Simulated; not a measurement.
# ZnSn2 (built on the sites of a database entry of Hf2Zn): phonon inputs changed

Which inputs matter for the phonons of ZnSn2 (built on the sites of a database entry of Hf2Zn), and which break the run?

Main program and level: unnamed code; DFT PBEsol, scalar-relativistic, plane waves, PAW.

The structure was built from a prototype and need not be the compound's stable phase.

**1. The structure**

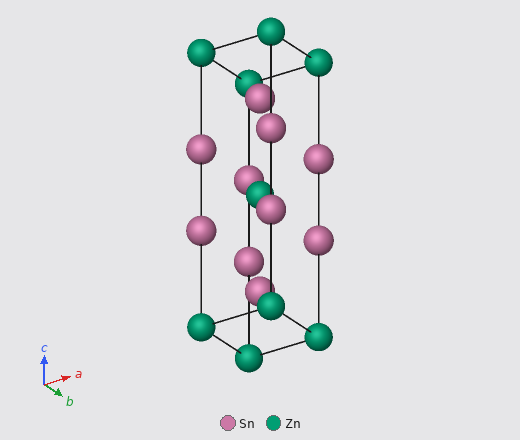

The starting structure, seen from a free direction (tin pink, zinc teal). This picture shows the conventional cell, with its axes. Some periodic images of atoms are drawn too.

**2. Linear response at the zone centre**

The cell comes from relaxations at this level that are not shown. The zone centre comes first: it holds the modes that light can see, as far as symmetry allows. No field response is asked, since the mesh shows no gap.

input.yaml

```yaml
crystal:
  lattice:
    - [-1.671120863, 1.671120863, 6.0600891015]
    - [1.671120863, -1.671120863, 6.0600891015]
    - [1.671120863, 1.671120863, -6.0600891015]
  atoms:
    - { symbol: Sn, position: [0.6483029203, 0.6483029203, 0.0] }
    - { symbol: Sn, position: [0.3516970797, 0.3516970797, 0.0] }
    - { symbol: Zn, position: [0.0, 0.0, 0.0] }
kpoints:
  mp_grid: { grid: [20, 20, 20] }
hamiltonian:
  xc: pbesol
scf:
  occupations: { method: methfessel_paxton, width: 0.2 }
output:
  eigenvalues: true
phonons:
  method: dfpt
```

On the command line:

```bash
> dft run input.yaml --threads 4 --pin off --max-ram 14336MiB --backend cpu --events-out ev --progress --plain --runs-dir out
```

Numbers of over 12 decimals in the logs are rounded to 6 here.

The program printed:

```text
zone centre: on kpoints.mp_grid the ground state, and the responses unless they are solved on pairs of k-points, stand on 1166 of the mesh's 8000 k-points, reduced under 4 symmetry operations, with k and −k counted as one. Each operation leaves every solved displacement unchanged or reverses it
Engine: dft, x86_64-unknown-linux-gnu
Pseudopotentials: kind: paw
Pseudopotential: Sn, paw, valence charge 14, recommended cutoff 420 eV (normal), Sn.paw
Pseudopotential: Zn, paw, valence charge 12, recommended cutoff 420 eV (normal), Zn.paw
Functional definition: PBEsol
  exchange = pbesol_x
  correlation = pbesol_c
Crystal: 3 atoms, lattice volume = 67.695 Å³
Basis set: ecut = 420 eV, 1369 PW (Γ), exchange–correlation on 90×90×90 points (8 copies of the dense FFT grid, shifted against one another)
Bands: 24, of which v1, the nominal top of the filled ones, is band 20 counted from 1 (19 counted from 0)
Symmetry: 16 space group operations
k-points: 1166 of 8000 (irreducible under 4 space group operations, time reversal used)
Non-local potential: Sn, projectors of the file, l = 0: 2, l = 1: 2, l = 2: 2, l = 3: 2
Non-local potential: Zn, projectors of the file, l = 0: 2, l = 1: 2, l = 2: 3, l = 3: 1
PAW form: soft (Blöchl's): semilocal exchange-correlation on the pseudo side does not see the compensation charge
PAW frozen core: Sn, regenerated for the run's functional, and the local potential with it (the file was generated under x = pbe(κ = 0.804, μ = 0.219515), c = pbe(β = 0.066725))
PAW frozen core: Zn, regenerated for the run's functional, and the local potential with it (the file was generated under x = pbe(κ = 0.804, μ = 0.219515), c = pbe(β = 0.066725))
PAW one-centre angular grid: Sn, 590 points (default); XC on 64 Gauss nodes
PAW one-centre angular grid: Zn, 590 points (default); XC on 64 Gauss nodes
Initial density: superposition of atomic densities (neutral atoms: chi_scale 0, normalization atom), corrected by the library's trained network
Initial wavefunctions: pseudopotential atomic-orbital guess
Functional: x = pbesol(κ = 0.804, μ = 0.123457), c = pbesol(β = 0.046)
SCF iter   1: F=—  HF=-15180.202780 eV  |F-HF|=—  |Δ(HF+E_count)|=         —  Δρ=3.09e-3  dr2=3.60e-3  ethr=1.77e-3  ⟨swp⟩=5.4  Hψ=125505  notcnv=0
preconditioner: auto → Kerker (q_TF=auto, 2.499 Å⁻¹)  [metal: Δε(μ)=0.007 eV  Ē_g=16.459 eV  σ=0.200 eV  W_gap=0.03  n_scr=20 (ndim 8)  ℏωp=28.5 eV  f_vac=0.000  D(μ)=1.19/eV (n_scr^D=2)]
SCF iter   2: F=—  HF=-15180.199715 eV  |F-HF|=—  |Δ(HF+E_count)|=   3.07e-3  S|Δr|=    0.00e0  Δρ=1.31e-3  dr2=8.23e-4  ethr=9.01e-6  ⟨swp⟩=2.0  Hψ=47597  notcnv=0
SCF iter   3: F=—  HF=-15180.199327 eV  |F-HF|=—  |Δ(HF+E_count)|=   3.88e-4  S|Δr|=    0.00e0  Δρ=7.71e-4  dr2=2.54e-4  ethr=2.06e-6  ⟨swp⟩=2.0  Hψ=50787  notcnv=0
SCF iter   4: F=—  HF=-15180.199244 eV  |F-HF|=—  |Δ(HF+E_count)|=   8.32e-5  S|Δr|=    0.00e0  Δρ=1.29e-4  dr2=8.22e-6  ethr=6.36e-7  ⟨swp⟩=2.0  Hψ=47939  notcnv=0
SCF iter   5: F=—  HF=-15180.199241 eV  |F-HF|=—  |Δ(HF+E_count)|=   2.38e-6  S|Δr|=    0.00e0  Δρ=1.38e-4  dr2=1.01e-5  ethr=2.06e-8  ⟨swp⟩=2.0  Hψ=51182  notcnv=0
SCF iter   6: F=—  HF=-15180.199235 eV  |F-HF|=—  |Δ(HF+E_count)|=   5.74e-6  S|Δr|=    0.00e0  Δρ=3.94e-5  dr2=1.02e-6  ethr=2.06e-8  ⟨swp⟩=2.0  Hψ=50929  notcnv=0
SCF iter   7: F=—  HF=-15180.199233 eV  |F-HF|=—  |Δ(HF+E_count)|=   2.08e-6  S|Δr|=    0.00e0  Δρ=6.32e-6  dr2=2.70e-8  ethr=2.54e-9  ⟨swp⟩=2.0  Hψ=51159  notcnv=0
SCF iter   8: F=—  HF=-15180.199233 eV  |F-HF|=—  |Δ(HF+E_count)|=   1.05e-8  S|Δr|=    0.00e0  Δρ=2.11e-6  dr2=2.38e-9  ethr=6.75e-11  ⟨swp⟩=2.0  Hψ=51177  notcnv=0
SCF iter   9: F=—  HF=-15180.199233 eV  |F-HF|=—  |Δ(HF+E_count)|=  1.64e-10  S|Δr|=    0.00e0  Δρ=1.34e-6  dr2=7.75e-10  ethr=5.95e-12  ⟨swp⟩=2.0  Hψ=51542  notcnv=0
SCF iter  10: F=—  HF=-15180.199233 eV  |F-HF|=—  |Δ(HF+E_count)|=  4.33e-10  S|Δr|=    0.00e0  Δρ=3.33e-7  dr2=5.45e-11  ethr=1.94e-12  ⟨swp⟩=2.0  Hψ=45768  notcnv=0
SCF iter  11: F=-15180.199233 eV  HF=-15180.199233 eV  |F-HF|=5.46e-12  |Δ(HF+E_count)|=  2.73e-11  S|Δr|=    0.00e0  Δρ=6.04e-8  dr2=1.97e-12  ethr=1.00e-12  ⟨swp⟩=6.3  Hψ=133004  notcnv=0
SCF 1 converged in 11 iterations: F = -15180.199233 eV  dr2 = 1.97e-12
  greatest PAW one-centre occupation: 0.991 electrons in one spin orbital (limit 2), on the Sn atom at site 1 (counted from 0), in its partial waves of l = 2
DFPT response loops at Γ: preconditioner auto → Kerker (q_TF=auto, 2.499 Å⁻¹) (partly filled bands, converged f_vac=0.000); β = 1.00, the filter's whole step (`scf.mixing.beta` (0.50) is not read by the response loops under this deck's `scf.mixing.preconditioner`; to damp them name `kerker` or `kerker_dos`, under which they read `scf.mixing.beta`, and type it under 1.00, their step now; both keys bind the ground state too); Broyden in place of MSR1
SCF converged after 11 iterations
Stability not checked: this state was not tested for a lower state beside it, because cold or Methfessel-Paxton smearing, or corrected tetrahedra, fill the levels in a way that the test cannot read (fill_not_monotonic; see scf.lower_state_search)
Free energy (F): -15180.199233 eV
Harris-Foulkes:  -15180.199233 eV  (|F-HF|=5.46e-12)
Internal energy: -15180.199755 eV  (E = F + TS)
E sigma→0 (E₀):  -15180.199364 eV
Entropy (-TS):   0.000521 eV (0.174 meV/atom)
Fermi energy:    11.165498 eV
--- Per-component energies (eV) ---
  E_band       = -100.581435
  E_kinetic    = 505.029624
  E_local      = -3226.829786  (includes V_loc(G=0)·N_el)
  E_nonlocal   = 550.973147
  E_hartree    = 1707.505885
  E_xc         = -895.835686
  E_vxc        = -248.106046  (∫ρ·V_xc dr)
  E_paw        = -9915.697291  (= ΣΔE_a)
  E_vpaw       = -1096.659722  (= ΣTr[D̂ρ^β])
  E_aug_tail   = -0.000369  (compensation charges beyond the density's cutoff)
  E_ewald      = -3906.712312
  E_core_change = 1.367034  (= ΣΔE_core)
  E_smearing   = 0.000521  (= −TS)
  E_closure    = 0.000000  (closes the sum)
  Σ components = -15180.199233   (vs F -15180.199233, Δ=0.00e0)
--- Band table (eV; the first three rows and the last of 1166) ---
  k-point 0: bands = [... 16 lower, 3.9627, 5.4804, 14.4494, 14.4494, 14.5282, 14.5282, 15.0222, 15.9926]
  k-point 1: bands = [... 16 lower, 3.9676, 5.5426, 13.6923, 13.7649, 14.0573, 14.0926, 15.7372, 16.7302]
  k-point 2: bands = [... 16 lower, 4.1823, 5.7342, 12.6714, 12.7334, 13.2100, 13.2245, 16.3932, 17.8183]
  k-point 1165: bands = [... 16 lower, 3.9627, 9.5151, 10.1225, 13.2637, 13.2637, 16.5906, 17.0205, 17.0205]
--- Phonons (Γ-DFPT): 4 representative perturbations + reference, on 1166 of 8000 k-points (Σ response iterations 12) ---
  k mesh reduced under 4 symmetry operations, with k and −k counted as one. Each operation leaves every solved displacement unchanged or reverses it
  ASR residual: 1.048e-4 → 0.000e0 eV/Å²; symmetrization residual: 2.354e-6 eV/Å²
  ASR residual per site (eV/Å²): 1.05e-4 1.05e-4 2.94e-5
  Γ frequencies (cm⁻¹): 0.00 0.00 0.00 37.03 37.03 91.84 91.84 98.54 124.59
  non-analytic LO–TO correction: not included (Born effective charges unavailable; polar crystals: no LO–TO splitting at Γ)
```

The job ended after 3.8 min (4 threads of Intel Xeon 6975P-C (Granite Rapids), shared host; peak memory 6.2 GiB; 14 min of CPU time).

Numbers from this step:

```
volume per atom                                         : 22.56 Å³
gap on the k-mesh                                       : 0 eV
sum-rule residual before enforcement                    : 1.05e-4 eV/Å²
point group                                             : 4/mmm
highest optical mode at the zone centre (no LO-TO term) : 124.6 cm⁻¹
lowest optical zone-centre mode                         : 37.03 cm⁻¹
```

Patterns of degenerate modes are one choice out of their space. The modes at Γ (shares of kinetic energy by element, %):

| mode | frequency (cm⁻¹) | symmetry | Sn % | Zn % |
| --- | --- | --- | --- | --- |
| 1 | 0.0 | acoustic | 78 | 22 |
| 2 | 0.0 | acoustic | 78 | 22 |
| 3 | 0.0 | acoustic | 78 | 22 |
| 4 | 37.0 | Eg | 100 | 0 |
| 5 | 37.0 | Eg | 100 | 0 |
| 6 | 91.8 | Eu | 22 | 78 |
| 7 | 91.8 | Eu | 22 | 78 |
| 8 | 98.5 | A1g | 100 | 0 |
| 9 | 124.6 | A2u | 22 | 78 |

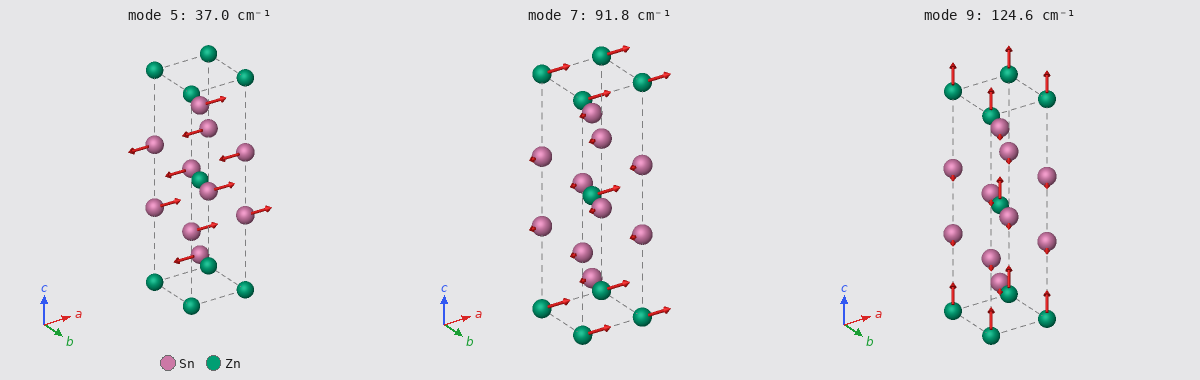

Displacement patterns of modes 5, 7 and 9 at Γ; arrows are exaggerated. Some periodic images of atoms are drawn too.

Before it was imposed, the acoustic sum rule was missed by 1.0e-4 eV/Å². Small misses are needed for a sound result but don't prove that mesh and cutoff are converged. The lowest optical mode is real, 37.0 cm⁻¹.

**3. Phonons on a q mesh**

Stability and thermal properties need the whole zone. Linear response on a 2×2×2 q mesh gives force constants as far as a supercell of that size would.

Changes to input.yaml since step 2:

```diff
@@ -19 +19,10 @@
   method: dfpt
+  qmesh: [2, 2, 2]
+  temperatures: { t_max: 1000, t_step: 50 }
+  qpath:
+    path:
+      - [[0.0, 0.0, 0.0], [0.0, 0.0, 0.5], [0.25, 0.25, 0.25], [0.0, 0.5, 0.0], [0.0, 0.0, 0.0], [0.5, 0.5, -0.5], [0.26901068, 0.73098932, -0.26901068]]
+      - [[-0.26901068, 0.26901068, 0.26901068], [0.0, 0.0, 0.0]]
+      - [[0.0, 0.0, 0.5], [-0.03802137, 0.03802137, 0.5]]
+      - [[0.5, 0.5, -0.03802137], [0.5, 0.5, -0.5]]
+    npoints: 10
```

The program printed:

```text
Warning: phonons: the dynamical matrix that this run interpolates holds no multipole term above the dipole-dipole one, and a site of this crystal is no centre of inversion, so its interpolated transverse optical and acoustic branches and sound speeds can stay off near Gamma, and the density of states and the thermodynamics with them. What a run solves at a wave vector of phonons.qpoints, Gamma apart, where the deck admits one, is free of this, and under fd what a larger phonons.supercell samples
[...]
Crystal: 3 atoms, lattice volume = 67.695 Å³
Basis set: ecut = 420 eV, 1369 PW (Γ), exchange–correlation on 90×90×90 points (8 copies of the dense FFT grid, shifted against one another)
Bands: 24, of which v1, the nominal top of the filled ones, is band 20 counted from 1 (19 counted from 0)
Symmetry: 16 space group operations
k-points: 641 of 8000
[...]
SCF iter   1: F=—  HF=-15180.202765 eV  |F-HF|=—  |Δ(HF+E_count)|=         —  Δρ=3.09e-3  dr2=3.61e-3  ethr=1.77e-3  ⟨swp⟩=5.4  Hψ=68973  notcnv=0
[...]
SCF iter  11: F=-15180.199233 eV  HF=-15180.199233 eV  |F-HF|=3.64e-12  |Δ(HF+E_count)|=  3.09e-11  S|Δr|=    0.00e0  Δρ=5.89e-8  dr2=1.89e-12  ethr=1.00e-12  ⟨swp⟩=6.3  Hψ=73258  notcnv=0
SCF 1 converged in 11 iterations: F = -15180.199233 eV  dr2 = 1.89e-12
[...]
iter 1 solved again at ethr=2.61e-7 eV; its pass at ethr=3.10e-3 eV (dr2=1.04e-4 eV) is discarded
SCF iter   1: F=—  HF=-15180.199235 eV  |F-HF|=—  |Δ(HF+E_count)|=         —  Δρ=9.43e-7  dr2=1.02e-9  ethr=2.61e-7  ⟨swp⟩=2.9  Hψ=107473  notcnv=0
eigensolver tolerance schedule: the retry pair's looser diagonalisation over-reported the residual by 102366.75 of it (diagonalisation noise at an unbounded share of the residual, at the tolerance the schedule requests for it); recorded, not acted on — ethr = c·dr2/N_el stays at c = 1.0e-1
[...]
SCF iter   2: F=—  HF=-15180.199233 eV  |F-HF|=—  |Δ(HF+E_count)|=   1.98e-6  S|Δr|=    0.00e0  Δρ=4.99e-7  dr2=1.54e-10  ethr=2.55e-12  ⟨swp⟩=3.9  Hψ=44462  notcnv=0
[...]
SCF iter   6: F=-15180.199233 eV  HF=-15180.199233 eV  |F-HF|=0.00e0  |Δ(HF+E_count)|=  1.46e-11  S|Δr|=    0.00e0  Δρ=7.60e-8  dr2=6.22e-12  ethr=1.00e-12  ⟨swp⟩=2.0  Hψ=30756  notcnv=0
SCF 2 converged in 6 iterations: F = -15180.199233 eV  dr2 = 6.22e-12
phonons: the bands overlap, so this run is a metal and interpolates without the dipole-dipole term. If the crystal is really an insulator or semiconductor, its LO-TO splitting is missing
NSCF: frozen V_eff on 641 k-points
[...]
DFPT response loops at q = (0, 0, 0) (fractional): preconditioner auto → Kerker (q_TF=auto, 2.499 Å⁻¹) (partly filled bands, converged f_vac=0.000); β = 1.00, the filter's whole step (`scf.mixing.beta` (0.50) is not read by the response loops under this deck's `scf.mixing.preconditioner`; to damp them name `kerker` or `kerker_dos`, under which they read `scf.mixing.beta`, and type it under 1.00, their step now; both keys bind the ground state too); Broyden in place of MSR1
[...]
SCF converged after 11 iterations
[...]
Free energy (F): -15180.199233 eV
[...]
Internal energy: -15180.199755 eV  (E = F + TS)
E sigma→0 (E₀):  -15180.199364 eV
Entropy (-TS):   0.000521 eV (0.174 meV/atom)
Fermi energy:    11.165498 eV
[...]
--- Band table (eV; the first three rows and the last of 641) ---
  k-point 0: bands = [... 16 lower, 3.9627, 5.4804, 14.4494, 14.4494, 14.5282, 14.5282, 15.0222, 15.9926]
  k-point 1: bands = [... 16 lower, 3.9676, 5.5426, 13.6923, 13.7649, 14.0573, 14.0926, 15.7372, 16.7302]
  k-point 2: bands = [... 16 lower, 4.1823, 5.7342, 12.6714, 12.7334, 13.2100, 13.2245, 16.3932, 17.8183]
  k-point 640: bands = [... 16 lower, 3.9627, 9.5151, 10.1225, 13.2637, 13.2637, 16.5906, 17.0205, 17.0205]
--- Phonons (Γ-DFPT): 4 representative perturbations + reference (Σ response iterations 12) ---
  ASR residual: 1.030e-4 → 0.000e0 eV/Å²; symmetrization residual: 2.971e-6 eV/Å²
  ASR residual per site (eV/Å²): 1.03e-4 1.03e-4 2.16e-5
  Γ frequencies (cm⁻¹): 0.00 0.00 0.00 37.03 37.03 91.84 91.84 98.54 124.59
--- Phonons (arbitrary-q DFPT): 4 irreducible q on the 2×2×2 mesh ---
  q = [0.0000, 0.0000, 0.0000] (star 1, of the zone-centre solve; hermiticity 2.03e-6, symmetrization 1.23e-12): -0.00 -0.00 0.00 37.03 37.03 91.84 91.84 98.54 124.59
  q = [0.0000, 0.0000, -0.5000] (star 2, 4 solved perturbations in 6556 linear systems a pass and spin channel, the states on 2112 of 8000 k-point pairs; hermiticity 2.15e-6, symmetrization 3.21e-12): -7.66 46.85 62.20 63.73 72.48 82.40 99.10 121.32 124.28
  q = [0.0000, -0.5000, 0.0000] (star 4, 6 solved perturbations on 2112 of 8000 k-point pairs; hermiticity 2.58e-6, symmetrization 1.58e-12): 11.03 34.13 34.38 60.54 60.73 76.73 104.21 120.50 129.91
[...]
sum rule: each row above includes the acoustic sum rule's correction from the zone centre's row sums; it moved no ω² by more than (0.49 cm⁻¹)²
  mesh force constants: q→R imaginary residual 1.84e-17; ASR residual 1.030e-4 → 0.000e0 eV/Å²; symmetrization residual 1.776e-15 eV/Å²
  interpolated dispersion: 94 rows × 9 modes
  density of states and harmonic sums: on the 20×20×26 q-mesh, interpolated from the force constants of a 2×2×2 supercell (no non-analytic term)
  largest difference from the sums on the solved wave vectors: F 6.51e-2 eV, S 9.48e-5 and C_V 2.97e-5 eV/K
  zero-point energy: 0.039206 eV/cell   skipped modes (ω ≤ 0): 709, of them read as no rigid motion or as one in doubt: 706 (2.800e-1 modes/cell left out, lowest -24.26 cm⁻¹)   left out of the sums: 3.11e-2 of the cell's modes: C_V's classical limit lies that fraction below 3 k_B per atom; for a crystal, a wire or a layer, F and S can be off by more, and a phonons.interpolated_qmesh denser along its periods is the remedy for the sampling
```

Run time: 21 min. Hardware: 4 threads; peak memory 8.7 GiB.

Numbers from this step:

| Property | Result |
| --- | --- |
| sum-rule residual before enforcement | 1.03e-4 eV/Å² |
| lowest frequency on the path | -23.86 cm⁻¹ |
| highest frequency on the path or at a solved wavevector | 129.9 cm⁻¹ |
| lowest mode on the q mesh (acoustic modes at Γ apart) | -7.66 cm⁻¹ |

Frequencies (cm⁻¹) solved at each irreducible wavevector; negative means imaginary. Frequencies by wavevector, by row:

| q in reciprocal lattice units | star | mode 1 | mode 2 | mode 3 | mode 4 | mode 5 | mode 6 | mode 7 | mode 8 | mode 9 |
| --- | --- | --- | --- | --- | --- | --- | --- | --- | --- | --- |
| 0 0 0 | 1 | 0 | 0 | 0 | 37 | 37 | 91.8 | 91.8 | 98.5 | 124.6 |
| 0 0 -0.5 | 2 | -7.7 | 46.9 | 62.2 | 63.7 | 72.5 | 82.4 | 99.1 | 121.3 | 124.3 |
| 0 -0.5 0 | 4 | 11 | 34.1 | 34.4 | 60.5 | 60.7 | 76.7 | 104.2 | 120.5 | 129.9 |
| -0.5 -0.5 -0.5 | 1 | 24.2 | 24.2 | 31.1 | 31.1 | 71.8 | 79.7 | 88.8 | 88.8 | 127.2 |

Symmetry leaves 4 wavevectors to solve. The lowest mode among them, the acoustic zeros apart, lies at q = (0, 0, -0.5) and is slightly imaginary, 7.7i cm⁻¹, too near zero to call. Between them the interpolated path dips to 24i cm⁻¹.

(Continued in part 2 of 2.)

[Logs are printed without paths, hosts, clocks, repeated set-up lines and the standing remarks that a program may print on its own settings, such as how far it seeks lower states.]

[Hosts, paths, dates, database ids (printed as entryN), source tags and the programs' standing remarks are cut or masked in the printed files.]
